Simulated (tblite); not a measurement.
**Geometry relaxation, with input and output: C2H10OSSi2 (part 1 of 3)**

The run: geometry relaxation of C2H10OSSi2, SMILES [SiH3]CSCO[SiH3]. Method and program: GFN2-xTB geometry optimisation, gas phase (tblite 0.8.0).

It belongs to a series of runs on one base structure; here: Si replaced by C.

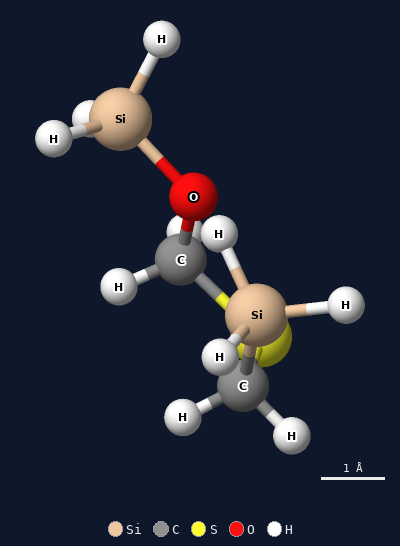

The starting structure (ball-and-stick view, seen at an oblique angle). Bond lengths as drawn: C–H 1.09 to 1.12 Å, C–O 1.40 Å, C–S 1.81 to 1.82 Å, C–Si 1.85 Å, H–Si 1.45 to 1.48 Å and O–Si 1.72 Å.

## Input file
```
{"job": {"kind": "relax", "xc": "GFN2-xTB", "basis": "xTB"}, "charge": 0, "multiplicity": 1}
Si    -2.201500     0.480600    -0.164600
C     -1.664500    -1.142500    -0.880300
S     -0.370500    -1.979500     0.080600
C      1.138400    -0.986100    -0.013900
O      0.880200     0.200600     0.676400
Si     2.250700     1.238400     0.662600
H     -3.156000     0.279000     0.952600
H     -2.980900     1.175200    -1.201200
H     -1.117500     1.327200     0.284500
H     -1.418700    -1.008500    -1.937100
H     -2.563700    -1.815400    -0.849700
H      1.392200    -0.758500    -1.050500
H      1.995400    -1.513300     0.472100
H      2.303400     1.932500     1.960100
H      2.054100     2.174100    -0.464600
H      3.451400     0.405200     0.503200
```

The first line tells a small driver script what to run in tblite; the rest is the geometry in Å.

Launch command:
```bash
OMP_NUM_THREADS=1 python <driver script> task.json out
```

## Log
```
step      E/eV     max force
  0    -548.91499    2.485
  1    -549.08992    1.480
  2    -549.18258    1.029
  3    -549.21605    0.700
  4    -549.26769    0.365
  5    -549.28284    0.399
  6    -549.30758    0.339
  7    -549.31831    0.369
  8    -549.33177    0.372
  9    -549.34515    0.335
 10    -549.36248    0.397
 11    -549.38127    0.353
 12    -549.39973    0.339
 13    -549.41251    0.274
 14    -549.42257    0.275
 15    -549.43233    0.241
 16    -549.43932    0.215
 17    -549.44387    0.136
 18    -549.44645    0.111
 19    -549.44810    0.103
 20    -549.44999    0.126
 21    -549.45235    0.131
 22    -549.45461    0.126
 23    -549.45613    0.104
 24    -549.45703    0.073
 25    -549.45775    0.079
 26    -549.45852    0.079
 27    -549.45930    0.078
 28    -549.45996    0.074
 29    -549.46047    0.051
 30    -549.46092    0.051
 31    -549.46146    0.071
 32    -549.46218    0.079
 33    -549.46309    0.086
 34    -549.46405    0.086
 35    -549.46499    0.075
 36    -549.46592    0.098
 37    -549.46689    0.091
 38    -549.46780    0.067
 39    -549.46851    0.080
 40    -549.46905    0.067
 41    -549.46966    0.065
 42    -549.47047    0.078
 43    -549.47141    0.075
 44    -549.47226    0.080
 45    -549.47298    0.068
 46    -549.47366    0.064
 47    -549.47433    0.061
 48    -549.47496    0.056
 49    -549.47553    0.059
 50    -549.47616    0.083
 51    -549.47689    0.071
 52    -549.47758    0.072
 53    -549.47812    0.053
 54    -549.47859    0.089
 55    -549.47917    0.109
 56    -549.48008    0.086
 57    -549.48112    0.069
 58    -549.48172    0.063
 59    -549.48224    0.083
 60    -549.48280    0.076
 61    -549.48343    0.058
 62    -549.48402    0.051
 63    -549.48458    0.082
 64    -549.48525    0.100
 65    -549.48613    0.103
 66    -549.48745    0.140
 67    -549.48886    0.113
 68    -549.49056    0.099
 69    -549.49122    0.074
 70    -549.49187    0.050
 71    -549.49232    0.052
 72    -549.49306    0.078
 73    -549.49382    0.070
 74    -549.49452    0.061
 75    -549.49503    0.062
 76    -549.49545    0.060
 77    -549.49597    0.061
 78    -549.49688    0.091
 79    -549.49841    0.123
 80    -549.50141    0.197
 81    -549.50374    0.176
 82    -549.50806    0.144
 83    -549.50992    0.087
 84    -549.51039    0.091
 85    -549.51160    0.073
 86    -549.51233    0.085
 87    -549.51370    0.096
 88    -549.51630    0.094
 89    -549.51674    0.100
 90    -549.51783    0.090
 91    -549.51836    0.077
 92    -549.51939    0.066
 93    -549.52114    0.074
 94    -549.52225    0.075
 95    -549.52356    0.080
 96    -549.52438    0.080
 97    -549.52516    0.088
 98    -549.52590    0.066
 99    -549.52696    0.060
100    -549.52767    0.091
101    -549.52833    0.061
102    -549.52894    0.050
103    -549.52962    0.057
104    -549.53029    0.063
105    -549.53091    0.070
106    -549.53150    0.062
107    -549.53213    0.058
108    -549.53278    0.064
109    -549.53337    0.056
110    -549.53369    0.041
111    -549.53387    0.033
112    -549.53402    0.025
113    -549.53420    0.027
114    -549.53436    0.033
115    -549.53451    0.036
116    -549.53468    0.031
117    -549.53489    0.030
118    -549.53511    0.034
119    -549.53528    0.030
120    -549.53540    0.025
121    -549.53552    0.028
122    -549.53569    0.039
123    -549.53598    0.052
124    -549.53640    0.056
125    -549.53690    0.063
126    -549.53746    0.057
127    -549.53811    0.070
128    -549.53887    0.084
129    -549.53978    0.079
130    -549.54084    0.073
131    -549.54210    0.095
132    -549.54381    0.108
133    -549.54551    0.181
134    -549.54436    0.385
135    -549.54981    0.183
136    -549.55163    0.095
137    -549.55354    0.145
138    -549.55491    0.114
139    -549.55578    0.082
140    -549.55652    0.091
141    -549.55772    0.059
142    -549.55910    0.085
143    -549.55966    0.124
144    -549.56108    0.083
145    -549.56212    0.085
146    -549.56326    0.090
147    -549.56374    0.143
148    -549.56516    0.090
149    -549.56611    0.078
150    -549.56743    0.129
151    -549.56860    0.079
152    -549.56998    0.086
153    -549.56990    0.162
154    -549.57157    0.081
155    -549.57243    0.078
156    -549.57361    0.071
157    -549.57535    0.152
158    -549.57651    0.116
159    -549.57778    0.076
160    -549.58102    0.097
161    -549.58150    0.309
162    -549.58817    0.143
163    -549.59168    0.099
164    -549.59111    0.316
165    -549.59690    0.094
166    -549.59890    0.087
167    -549.59901    0.264
168    -549.60361    0.090
169    -549.60529    0.082
170    -549.60667    0.200
171    -549.60925    0.058
172    -549.61009    0.049
173    -549.61097    0.090
174    -549.61166    0.068
175    -549.61210    0.064
176    -549.61304    0.058
177    -549.61345    0.052
178    -549.61381    0.049
179    -549.61415    0.045
180    -549.61438    0.048
181    -549.61465    0.041
182    -549.61494    0.042
183    -549.61519    0.044
184    -549.61543    0.045
185    -549.61568    0.049
186    -549.61594    0.032
187    -549.61614    0.023
188    -549.61630    0.026
189    -549.61649    0.040
190    -549.61667    0.044
191    -549.61684    0.043
192    -549.61699    0.034
193    -549.61708    0.022
194    -549.61717    0.020
195    -549.61724    0.018
196    -549.61731    0.018
197    -549.61737    0.013
198    -549.61741    0.015
199    -549.61743    0.014
200    -549.61745    0.011
201    -549.61747    0.010
202    -549.61749    0.012
203    -549.61751    0.013
204    -549.61753    0.011
205    -549.61755    0.009
```

## Trajectory as extended XYZ (Å, eV, eV/Å), 30 of the 206 frames kept, from step=0 to step=205
```
16
Properties=species:S:1:pos:R:3:forces:R:3 step=0 energy=-548.91499
Si   -2.2015    0.4806   -0.1646   -0.9040   1.2890   0.8600
C    -1.6645   -1.1425   -0.8803   -0.6500  -0.6530  -0.5920
S    -0.3705   -1.9795    0.0806    0.1480  -0.9010   0.0350
C     1.1384   -0.9861   -0.0139   -0.3550   0.3480   0.3570
O     0.8802    0.2006    0.6764    2.2820   0.9810  -0.0880
Si    2.2507    1.2384    0.6626   -1.1780  -0.0980   0.3550
H    -3.1560    0.2790    0.9526    0.2890  -0.1040  -0.1770
H    -2.9809    1.1752   -1.2012    0.0910  -0.0510  -0.0860
H    -1.1175    1.3272    0.2845    0.0460   0.1240  -0.0460
H    -1.4187   -1.0085   -1.9371    0.3840  -0.3660   0.1280
H    -2.5637   -1.8154   -0.8497    1.0120   0.2240   0.0290
H     1.3922   -0.7585   -1.0505   -0.0600  -0.2350  -0.1780
H     1.9954   -1.5133    0.4721   -0.8820  -0.1410  -0.4240
H     2.3034    1.9325    1.9601   -0.2100  -0.2520  -0.2940
H     2.0541    2.1741   -0.4646    0.0920  -0.2690   0.1750
H     3.4514    0.4052    0.5032   -0.1070   0.1030  -0.0550
16
Properties=species:S:1:pos:R:3:forces:R:3 step=7 energy=-549.31831
Si   -2.2451    0.5434   -0.1334   -0.0540   0.0000   0.0110
C    -1.6644   -1.1234   -0.8716   -0.0630  -0.0230  -0.0640
S    -0.3832   -2.0040    0.0668   -0.0220  -0.0220   0.3680
C     1.0880   -0.9660   -0.0219    0.0810  -0.0190   0.0180
O     1.0168    0.2257    0.6897    0.0670  -0.1160  -0.0990
Si    2.2694    1.2807    0.6771   -0.1560  -0.0640   0.0210
H    -3.1512    0.2523    0.9900    0.1540   0.0290  -0.1260
H    -2.9832    1.1928   -1.2328    0.0590  -0.0420   0.1130
H    -1.1123    1.3667    0.2804   -0.1350  -0.0060  -0.0430
H    -1.3306   -1.0642   -1.9056    0.0870   0.1270  -0.0450
H    -2.4807   -1.8449   -0.8498   -0.0880   0.0350  -0.0310
H     1.3329   -0.7976   -1.0760   -0.1100   0.0850  -0.0080
H     1.8653   -1.6014    0.4158    0.0290  -0.0760  -0.0740
H     2.2347    1.9236    1.9833   -0.1230  -0.0440  -0.1080
H     2.0753    2.1711   -0.4728    0.0790   0.0120   0.0730
H     3.4608    0.4539    0.4907    0.1940   0.1250  -0.0060
16
Properties=species:S:1:pos:R:3:forces:R:3 step=14 energy=-549.42257
Si   -2.2497    0.5392   -0.1500   -0.0580   0.1020   0.0650
C    -1.6490   -1.1247   -0.8594   -0.0820   0.0400   0.0160
S    -0.4678   -1.9501    0.2531    0.0350   0.0280  -0.0570
C     1.0555   -1.0236   -0.0393    0.0820   0.0470   0.0600
O     1.1176    0.1540    0.6809   -0.0090  -0.0420   0.0730
Si    2.2986    1.2727    0.6732   -0.1820  -0.0460   0.0320
H    -3.0930    0.2303    1.0029   -0.0240  -0.0070  -0.0210
H    -2.9864    1.2056   -1.2266   -0.0790  -0.0400  -0.0290
H    -1.1665    1.4216    0.2559    0.1200  -0.0170  -0.0080
H    -1.1947   -1.0444   -1.8484    0.0010  -0.0820   0.1000
H    -2.4723   -1.8393   -0.9076    0.0330   0.0870  -0.1310
H     1.1786   -0.8162   -1.1078   -0.1360  -0.1870  -0.0180
H     1.8274   -1.7246    0.2972    0.1450   0.0950  -0.0810
H     2.0690    1.8952    1.9589   -0.0070   0.0300   0.0820
H     2.1412    2.1926   -0.4460   -0.0870   0.0910  -0.1580
H     3.5839    0.6206    0.4930    0.2460  -0.0980   0.0740
16
Properties=species:S:1:pos:R:3:forces:R:3 step=21 energy=-549.45235
Si   -2.2562    0.5623   -0.1453    0.0550  -0.1170  -0.0190
C    -1.6469   -1.1070   -0.8464    0.0630  -0.0740   0.0100
S    -0.4783   -1.9461    0.2894   -0.0340   0.0600  -0.0600
C     1.0592   -1.0412   -0.0383   -0.0250   0.0120  -0.0040
O     1.1429    0.1316    0.6855    0.0400  -0.0300  -0.0550
Si    2.3028    1.2731    0.6694   -0.0840  -0.0460   0.0380
H    -3.0953    0.2321    1.0015   -0.0380   0.0320   0.0390
H    -3.0164    1.1926   -1.2255   -0.0540   0.0220  -0.0240
H    -1.1438    1.4175    0.2411    0.0480   0.0270  -0.0090
H    -1.1567   -1.0434   -1.8190    0.0040   0.0430   0.0720
H    -2.4737   -1.8124   -0.9472    0.0710   0.0560   0.0340
H     1.1055   -0.8559   -1.1178    0.0180   0.0100   0.0320
H     1.8667   -1.7251    0.2509   -0.0580   0.0190  -0.0510
H     2.0383    1.8897    1.9575    0.0120   0.0160  -0.0160
H     2.1205    2.1870   -0.4623   -0.0260  -0.0380  -0.0260
H     3.6237    0.6542    0.5365    0.0080   0.0080   0.0410
16
Properties=species:S:1:pos:R:3:forces:R:3 step=28 energy=-549.45996
Si   -2.2524    0.5626   -0.1427    0.0100  -0.0060   0.0040
C    -1.6294   -1.1007   -0.8348   -0.0150  -0.0180   0.0020
S    -0.4812   -1.9414    0.3085   -0.0370  -0.0230  -0.0230
C     1.0509   -1.0511   -0.0511    0.0310  -0.0080   0.0010
O     1.1552    0.1106    0.6809    0.0050   0.0200   0.0290
Si    2.2947    1.2671    0.6723    0.0130   0.0050   0.0000
H    -3.0972    0.2531    1.0063    0.0010   0.0110   0.0460
H    -3.0372    1.1811   -1.2144   -0.0090   0.0120  -0.0220
H    -1.1299    1.4169    0.2205    0.0120   0.0310  -0.0020
H    -1.1198   -1.0225   -1.7943   -0.0080   0.0100   0.0030
H    -2.4536   -1.8013   -0.9535   -0.0050  -0.0160  -0.0160
H     1.0781   -0.8596   -1.1284   -0.0040   0.0430  -0.0280
H     1.8572   -1.7430    0.2074    0.0610  -0.0360   0.0210
H     2.0198    1.8967    1.9514   -0.0300   0.0100  -0.0130
H     2.1008    2.1568   -0.4778    0.0010  -0.0330  -0.0070
H     3.6365    0.6836    0.5796   -0.0250  -0.0020   0.0070
16
Properties=species:S:1:pos:R:3:forces:R:3 step=35 energy=-549.46499
Si   -2.2515    0.5676   -0.1311    0.0110  -0.0090  -0.0150
C    -1.6324   -1.1009   -0.8287    0.0330   0.0330   0.0120
S    -0.4722   -1.9574    0.2926    0.0080  -0.0230  -0.0160
C     1.0617   -1.0603   -0.0588   -0.0220   0.0130   0.0190
O     1.1617    0.0833    0.7019   -0.0060   0.0200   0.0720
Si    2.2800    1.2585    0.6789    0.0450   0.0110  -0.0160
H    -3.0818    0.2892    1.0409    0.0510   0.0010  -0.0290
H    -3.0459    1.1733   -1.2093    0.0190  -0.0230   0.0430
H    -1.1221    1.4368    0.1974   -0.0530  -0.0450  -0.0170
H    -1.1128   -0.9975   -1.7804   -0.0330   0.0040  -0.0340
H    -2.4447   -1.8127   -0.9710    0.0010   0.0610   0.0230
H     1.0818   -0.8307   -1.1297   -0.0010  -0.0320  -0.0070
H     1.8738   -1.7547    0.1815   -0.0050  -0.0060  -0.0180
H     1.9781    1.9214    1.9349   -0.0360  -0.0070  -0.0250
H     2.0882    2.1027   -0.5051    0.0040  -0.0040  -0.0060
H     3.6302    0.6905    0.6163   -0.0160   0.0070   0.0140
16
Properties=species:S:1:pos:R:3:forces:R:3 step=42 energy=-549.47047
Si   -2.2431    0.5661   -0.1230    0.0090   0.0770   0.0100
C    -1.6204   -1.0936   -0.8282   -0.0260   0.0430  -0.0190
S    -0.4594   -1.9828    0.2620    0.0490   0.0210   0.0050
C     1.0707   -1.0631   -0.0542   -0.0370  -0.0530  -0.0190
O     1.1695    0.0549    0.7455    0.0000  -0.0390  -0.0530
Si    2.2670    1.2498    0.6805    0.0180  -0.0140   0.0130
H    -3.0439    0.3165    1.0739    0.0320  -0.0380  -0.0290
H    -3.0574    1.1572   -1.1943    0.0050  -0.0290   0.0430
H    -1.1187    1.4497    0.1702    0.0090  -0.0070  -0.0030
H    -1.1219   -0.9722   -1.7892    0.0120  -0.0310  -0.0200
H    -2.4422   -1.7917   -0.9709   -0.0280  -0.0140   0.0050
H     1.0843   -0.8068   -1.1204    0.0060   0.0260   0.0410
H     1.8877   -1.7638    0.1531   -0.0270   0.0200   0.0210
H     1.9140    1.9465    1.9021   -0.0120   0.0220   0.0070
H     2.0808    2.0442   -0.5380    0.0050  -0.0060  -0.0130
H     3.6254    0.6981    0.6612   -0.0160   0.0240   0.0100
16
Properties=species:S:1:pos:R:3:forces:R:3 step=49 energy=-549.47553
Si   -2.2160    0.5836   -0.1139    0.0010  -0.0100  -0.0040
C    -1.6146   -1.0746   -0.8354    0.0040  -0.0470  -0.0210
S    -0.4612   -1.9929    0.2368    0.0480  -0.0070   0.0340
C     1.0727   -1.0779   -0.0575   -0.0010   0.0190   0.0010
O     1.1837    0.0163    0.7732   -0.0120   0.0110  -0.0040
Si    2.2491    1.2380    0.6873   -0.0160   0.0160  -0.0010
H    -2.9793    0.3099    1.0989    0.0170  -0.0150   0.0360
H    -3.0830    1.1339   -1.1600   -0.0110   0.0520  -0.0010
H    -1.0921    1.4764    0.1418    0.0200   0.0180  -0.0070
H    -1.1239   -0.9680   -1.8017    0.0040   0.0100  -0.0310
H    -2.4479   -1.7612   -0.9672   -0.0470  -0.0100  -0.0110
H     1.0828   -0.7758   -1.1104    0.0160  -0.0490  -0.0160
H     1.8879   -1.7864    0.1268   -0.0260   0.0020  -0.0060
H     1.8288    1.9798    1.8596    0.0020   0.0120   0.0190
H     2.0816    1.9723   -0.5717   -0.0090   0.0000  -0.0140
H     3.6237    0.7354    0.7236    0.0120  -0.0030   0.0260
```

Time and hardware: the GFN2-xTB geometry optimisation behind this (16 atoms in its input) needed 1.5 s (wall time) on one thread of Arm Neoverse V1, with a peak memory of 0.18 GiB. The host was shared with other jobs.
